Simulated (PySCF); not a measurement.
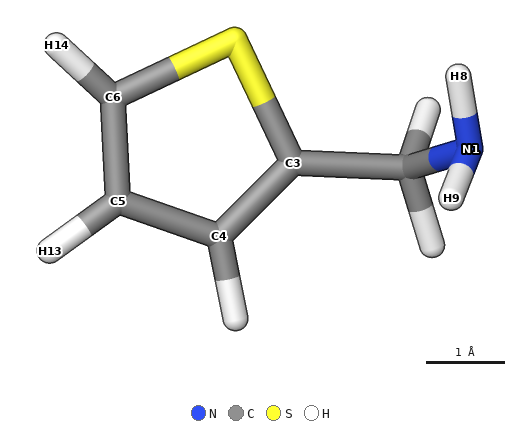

**Figure 1.** The input geometry (stick view, seen at a tilt; atoms are numbered from 1 in the order of the input). Bond lengths as drawn: C–C 1.34 to 1.52 Å, C–H 1.03 to 1.11 Å, C–N 1.47 Å, C–S 1.74 to 1.77 Å and H–N 1.02 to 1.03 Å.

## Run report: C₅H₇NS, NMR shielding calculation

System: C₅H₇NS (2-thiophenemethylamine), SMILES NCc1cccs1.
Method: GIAO KT2/pcSseg-1 NMR shielding, non-relativistic, gas phase (PySCF 2.14.0).

The geometry comes from this level: GFN2-xTB, MD frame at 2599.5 fs, 150 K. Figures and captions count atoms from 1; the log counts them from 0 in places.

## Log
```
coarse grid: 12456 points
cycle   1  E = -655.0102746334  dE =  9.340e-01  |g| = 5.410e-01  |ddm| = 3.692e+00
cycle   2  E = -654.8752746778  dE =  1.350e-01  |g| = 8.891e-01  |ddm| = 1.519e+00
cycle   3  E = -655.0767373772  dE = -2.015e-01  |g| = 1.763e-01  |ddm| = 1.151e+00
cycle   4  E = -655.0853928856  dE = -8.656e-03  |g| = 6.286e-02  |ddm| = 3.102e-01
cycle   5  E = -655.0864307648  dE = -1.038e-03  |g| = 1.868e-02  |ddm| = 8.136e-02
cycle   6  E = -655.0865104637  dE = -7.970e-05  |g| = 5.390e-03  |ddm| = 2.516e-02
cycle   7  E = -655.0865168853  dE = -6.422e-06  |g| = 1.922e-03  |ddm| = 7.167e-03
final grid: 116384 points
cycle   8  E = -655.1049566431  dE = -1.765e-04  |g| = 2.209e-02  |ddm| = 7.408e-02
cycle   9  E = -655.1045160521  dE =  4.406e-04  |g| = 4.396e-02  |ddm| = 6.996e-02
cycle  10  E = -655.1050525863  dE = -5.365e-04  |g| = 7.859e-03  |ddm| = 5.893e-02
cycle  11  E = -655.1050700840  dE = -1.750e-05  |g| = 2.341e-03  |ddm| = 1.033e-02
cycle  12  E = -655.1050714945  dE = -1.410e-06  |g| = 6.541e-04  |ddm| = 3.166e-03
cycle  13  E = -655.1050716073  dE = -1.127e-07  |g| = 2.269e-04  |ddm| = 1.002e-03
cycle  14  E = -655.1050716208  dE = -1.353e-08  |g| = 5.994e-05  |ddm| = 2.693e-04
cycle  15  E = -655.1050716217  dE = -8.686e-10  |g| = 1.735e-05  |ddm| = 7.380e-05
```

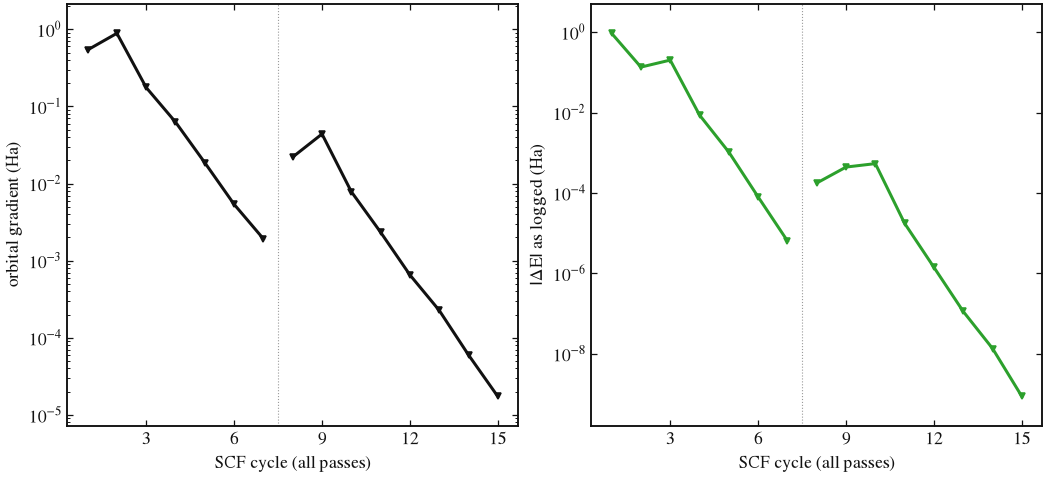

**Figure 2.** Convergence of the self-consistent field: orbital gradient and size of the energy change against the SCF cycle. The dotted line marks the change from a coarse to the final integration grid. The first 7 cycles use a coarse grid, the final grid takes over at cycle 8, and the field converges after 15 cycles in all.

```
converged SCF energy = -655.1050716217

GIAO shielding tensors (ppm)
atom      isotropic    diamagn.    paramagn.     s11        s22        s33       span
  0 N      196.581     315.848    -119.267    164.962    195.283    229.498     64.536
  1 C      134.675     242.960    -108.285    111.533    138.952    153.539     42.006
  2 C       33.239     262.093    -228.854    -25.660     13.826    111.551    137.211
  3 C       71.123     250.497    -179.374      9.774     64.036    139.558    129.784
  4 C       66.287     252.765    -186.478     -2.396     58.562    142.695    145.091
  5 C       63.559     262.298    -198.739    -17.518     63.681    144.513    162.031
  6 S      280.702    1060.227    -779.525    135.231    290.662    416.213    280.982
  7 H       30.640      31.621      -0.981     24.916     29.407     37.596     12.681
  8 H       30.663      33.112      -2.449     25.558     29.198     37.234     11.676
  9 H       27.234      29.012      -1.778     22.098     27.333     32.270     10.172
 10 H       27.616      28.617      -1.001     23.401     27.350     32.097      8.696
 11 H       24.780      32.127      -7.348     21.764     24.765     27.811      6.046
 12 H       24.558      29.571      -5.013     21.333     23.957     28.383      7.051
 13 H       25.287      32.652      -7.365     22.503     24.510     28.848      6.346
```

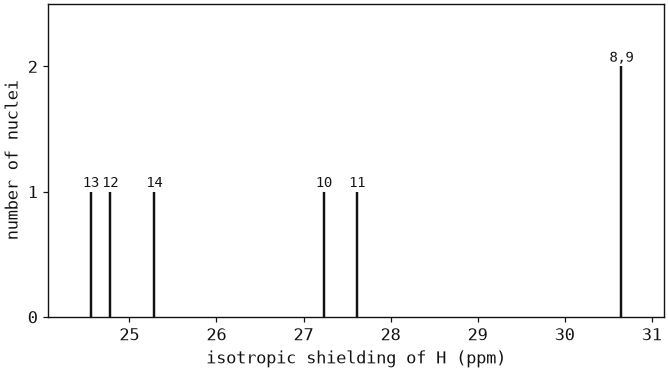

**Figure 3.** Isotropic shieldings of the hydrogen nuclei in this fixed geometry, labelled by atom number; shielding grows to the right, so chemical shift grows to the left. The least shielded is H13 (24.6 ppm), the most shielded H9 (30.7 ppm).

This output came from the following input.

## Input
```
{"job": {"kind": "nmr", "xc": "KT2", "basis": "pcSseg-1", "pop": false}, "charge": 0, "multiplicity": 1}
N     -1.615353     1.192738     0.894671
C     -1.679426    -0.102979     0.206672
C     -0.303257    -0.749686     0.140325
C      0.468891    -1.053636    -0.917334
C      1.705699    -1.675368    -0.570423
C      1.763248    -2.036159     0.721358
S      0.356339    -1.495796     1.600373
H     -1.298500     1.119487     1.871755
H     -0.932246     1.819428     0.477443
H     -2.093642     0.099910    -0.800884
H     -2.355325    -0.745682     0.738983
H      0.239993    -0.751893    -1.940981
H      2.535788    -1.871793    -1.260996
H      2.490809    -2.432809     1.339567
```

The first line tells a small driver script what to run in PySCF; the rest is the geometry in Å.

Command:
```bash
OMP_NUM_THREADS=1 python <driver script> task.json out
```

## Key numbers

```tsv
quantity	value
outcome	converged
total energy	−655.105072 hartree
HOMO	−5.34 eV
LUMO	−1.30 eV
dipole moment	1.13 D
isotropic shielding, N	196.6 ppm
isotropic shielding, C	33.2 to 134.7 ppm
isotropic shielding, S	280.7 ppm
isotropic shielding, H	24.6 to 30.7 ppm
hardware	1 CPU thread, shared host
wall time	25 s
peak memory	0.64 GiB
```

Hardware used: one thread of Arm Neoverse V1. The machine was shared with other jobs.
